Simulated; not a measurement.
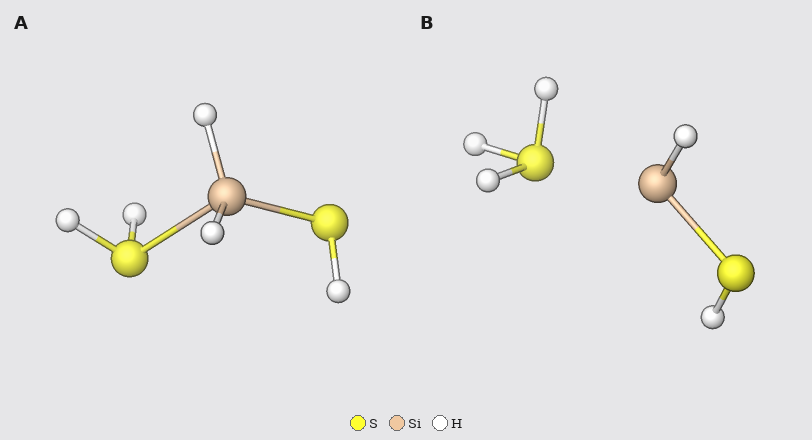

2 stationary structures of one formula. Charge +1, singlet. Geometries: PBE0-D4/def2-TZVP. Electronic energies: PBE-D4/def2-TZVPP, without zero-point energy. No frequency run is at hand to confirm each as a minimum. Each is one conformer, not always the lowest.

Rank them by energy, lowest first.

A is lowest; B lies 51.6 kcal/mol above it (C1).

Give E(B) − E(A) in kcal/mol at these levels too: ωB97M-V/def2-TZVPP; RHF-CCSD(T) (frozen core)/def2-TZVPP; PBE0-D4/def2-TZVPP; B3LYP-D4/def2-TZVPP; PBE0-D4/def2-TZVP; PBE-D4/def2-TZVPP; r2SCAN-D4/def2-TZVPP.

```json
{"level": "ωB97M-V/def2-TZVPP", "E(B) − E(A) (kcal/mol)": "+56.2"}
{"level": "RHF-CCSD(T) (frozen core)/def2-TZVPP", "E(B) − E(A) (kcal/mol)": "+55.9"}
{"level": "PBE0-D4/def2-TZVPP", "E(B) − E(A) (kcal/mol)": "+55.8"}
{"level": "B3LYP-D4/def2-TZVPP", "E(B) − E(A) (kcal/mol)": "+53.4"}
{"level": "PBE0-D4/def2-TZVP", "E(B) − E(A) (kcal/mol)": "+55.9"}
{"level": "PBE-D4/def2-TZVPP", "E(B) − E(A) (kcal/mol)": "+51.6"}
{"level": "r2SCAN-D4/def2-TZVPP", "E(B) − E(A) (kcal/mol)": "+56.9"}
```

Run times: 14 timed runs behind this (inputs of 8 atoms) took 3.8 to 63 s of wall time each (median 7.3 s), on 2 threads of Arm Neoverse V1. Among them: B3LYP-D4/def2-TZVPP (2 runs), 3.8 to 6 s each; PBE0-D4/def2-TZVP relaxation, 63 s. Each time covers all that its run computed. The hosts were shared with other jobs. The program was a development build.
